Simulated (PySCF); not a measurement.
**C4H13NSSi (SMILES CS[SiH2]NC(C)C): density, localisation and related maps**

```yaml
atoms:
  - { symbol: C, position_ang: [3.4278, 0.2045, -0.3531] }
  - { symbol: S, position_ang: [2.6873, 1.4759, 0.7181] }
  - { symbol: Si, position_ang: [0.7266, 1.5925, -0.1446] }
  - { symbol: N, position_ang: [0.0026, 0.0659, 0.1146] }
  - { symbol: C, position_ang: [-1.3247, -0.2805, -0.3496] }
  - { symbol: C, position_ang: [-1.3994, -1.7832, -0.6107] }
  - { symbol: C, position_ang: [-2.3992, 0.1571, 0.6456] }
  - { symbol: H, position_ang: [3.5176, 0.5937, -1.3625] }
  - { symbol: H, position_ang: [2.8100, -0.6873, -0.3449] }
  - { symbol: H, position_ang: [4.4105, -0.0162, 0.0499] }
  - { symbol: H, position_ang: [0.1509, 2.7725, 0.4943] }
  - { symbol: H, position_ang: [0.8514, 1.7650, -1.5898] }
  - { symbol: H, position_ang: [0.2438, -0.4409, 0.9564] }
  - { symbol: H, position_ang: [-1.4758, 0.2576, -1.2908] }
  - { symbol: H, position_ang: [-2.3688, -2.0475, -1.0246] }
  - { symbol: H, position_ang: [-0.6264, -2.0808, -1.3147] }
  - { symbol: H, position_ang: [-1.2542, -2.3348, 0.3164] }
  - { symbol: H, position_ang: [-2.2623, -0.3542, 1.5964] }
  - { symbol: H, position_ang: [-2.3330, 1.2287, 0.8160] }
  - { symbol: H, position_ang: [-3.3898, -0.0772, 0.2648] }
```

Geometry: GFN2-xTB.

All numbers below come from PySCF, PBE0/pcSseg-1, SCF density, gas phase, non-relativistic.

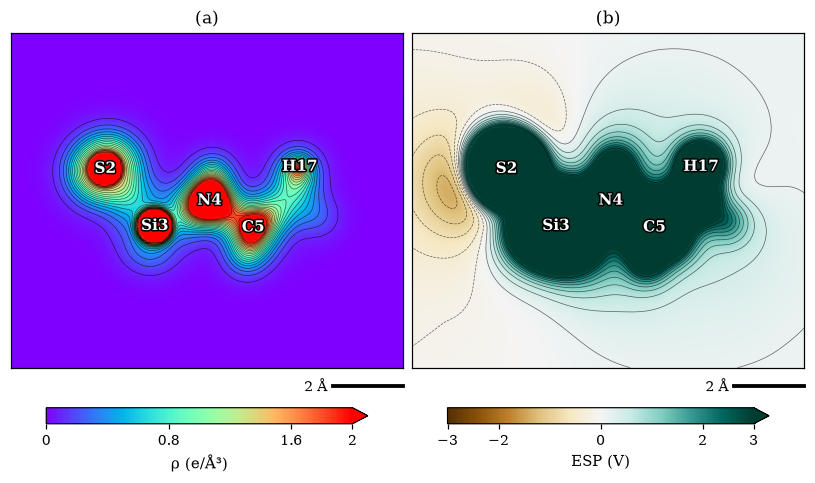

Figure 1. (a) electron density; (b) molecular electrostatic potential on the plane of atoms Si3, N4 and C5.

### Describe what can be read from this map.

- The section cuts through S, Si, N, C and H sites.
- C–N (1.45 Å): ρ is about 1.9 e/Å³ halfway.
- Si–N (1.71 Å): ρ is about 1.1 e/Å³ halfway.
- Si–S (2.15 Å): ρ at the midpoint is about 0.85 e/Å³.
- In this plane, outside the dense part of the molecule, the potential is most negative (−1.4 V) near S2.

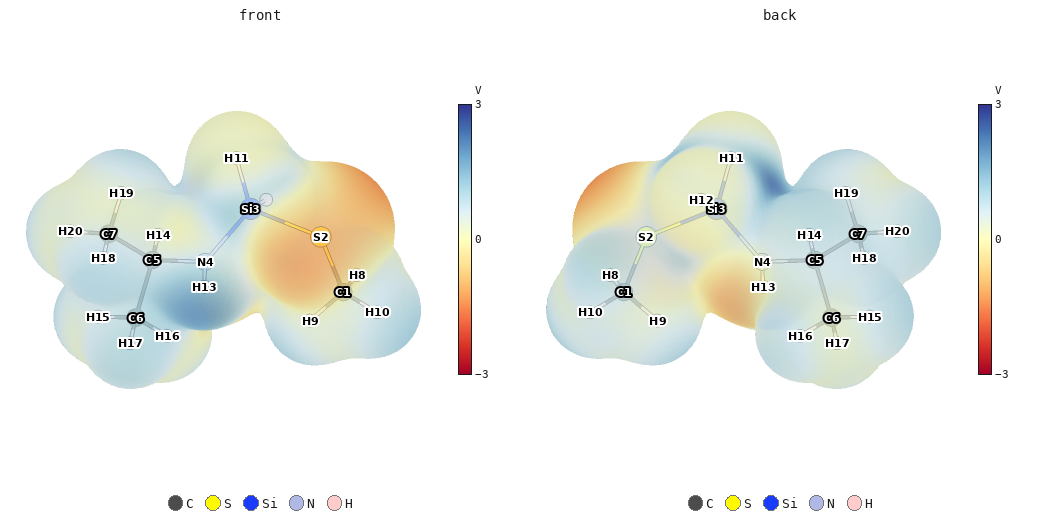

Figure 2. The electrostatic potential painted on the density surface at 0.004 e/bohr³, seen from the front and from behind; red is negative and blue positive.

### Which sites attract a positive test charge, and which a negative one?

A positive charge is drawn to the negative regions and a negative charge to the positive ones. The most negative region (about −1.3 V, or −30 kcal/mol for a unit charge) lies over S2, the most positive (about +2.1 V, or +48 kcal/mol for a unit charge) over Si3 and H13.

Time and hardware: the PBE0/pcSseg-1 NMR shielding run behind this (20 atoms in its input) needed 37 s on one thread of Arm Neoverse V2, with a peak memory of 1 GiB. The host was shared with other jobs, which can slow a run.
